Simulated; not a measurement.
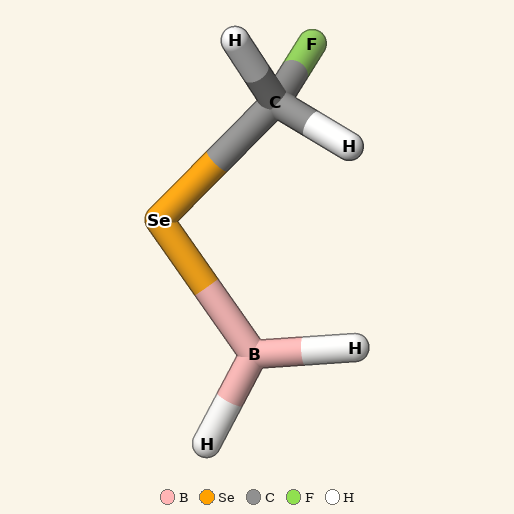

The picture shows the input geometry.

The calculation was set up as follows.

```yaml
crystal:
  periodic: [false, false, false]
  atoms:
    - {symbol: B, position_ang: [-0.623982, 1.498169, -0.329987]}
    - {symbol: Se, position_ang: [1.052316, 0.621146, -0.389906]}
    - {symbol: C, position_ang: [0.550145, -1.146315, 0.280960]}
    - {symbol: F, position_ang: [0.363226, -2.025630, -0.748372]}
    - {symbol: H, position_ang: [-0.651161, 2.630112, -0.698641]}
    - {symbol: H, position_ang: [-1.583805, 0.919201, 0.075663]}
    - {symbol: H, position_ang: [1.362828, -1.510334, 0.910744]}
    - {symbol: H, position_ang: [-0.377467, -1.043549, 0.843738]}
basis:
  gaussian: {orbitals: def2-SVP}
hamiltonian: {xc: {name: revPBE}, dispersion: d4}
md: {timestep: 1 fs, n_steps: 20, ensemble: nve, temperature: 1000, initial_velocities: maxwell_boltzmann, seed: 73}
```

It was started with:

```sh
dft run in.yaml --threads 2 --pin off --events-out ev --progress --plain --max-ram 4352MiB
```

What the program printed (its end):

```
mean field -69825.83308008 eV, -2566.0520360434 hartree, gradient 2.6e-5 eV, S^2 0.000000; 1 other end points of the search recorded, 0 dependent functions left out
the calculation of the forces begins
reference -69825.83311764 eV, -2566.0520374235 hartree; 29, 29 occupied and 65, 65 virtual orbitals, 1038 factors
md step    20: t =    20.00 fs  T =   214.1 K  F+E_penalty+E_count = -69826.26775830 eV  E_kin = 0.166009 eV  conserved = -69826.10174922 eV  (27 SCF iters, 5 dispersion substeps)
Total energy: -69826.26779585 eV, -2566.0680115532 hartree
Atom 0 at    -0.689863     1.571116    -0.341918 Å, force     0.638640    -0.515402     0.120075 eV/Å
Atom 1 at     1.053661     0.597998    -0.400615 Å, force    -1.173282     0.549332     1.082416 eV/Å
Atom 2 at     0.557611    -1.173715     0.445544 Å, force     1.822749    -1.884027    -2.169486 eV/Å
Atom 3 at     0.392241    -1.945476    -0.812275 Å, force    -0.096966     0.374660     1.990903 eV/Å
Atom 4 at    -0.648736     2.762345    -0.672560 Å, force    -0.012971    -0.553707    -0.027402 eV/Å
Atom 5 at    -1.726037     0.986551     0.020493 Å, force     0.590360     0.291953    -0.080861 eV/Å
Atom 6 at     1.509917    -1.718712     1.005453 Å, force    -2.218751     1.564682    -0.929207 eV/Å
Atom 7 at    -0.419413    -1.187759     0.988311 Å, force     0.450222     0.172510     0.013562 eV/Å
Dipole moment:     0.037554    -0.014591     0.352396 e Å
```

The calculation finished and met its thresholds.

The calculation behind this (8 atoms in its input) took 34 s on 2 threads of Arm Neoverse V1. The host was shared, so the time is rough. The program was a development build.
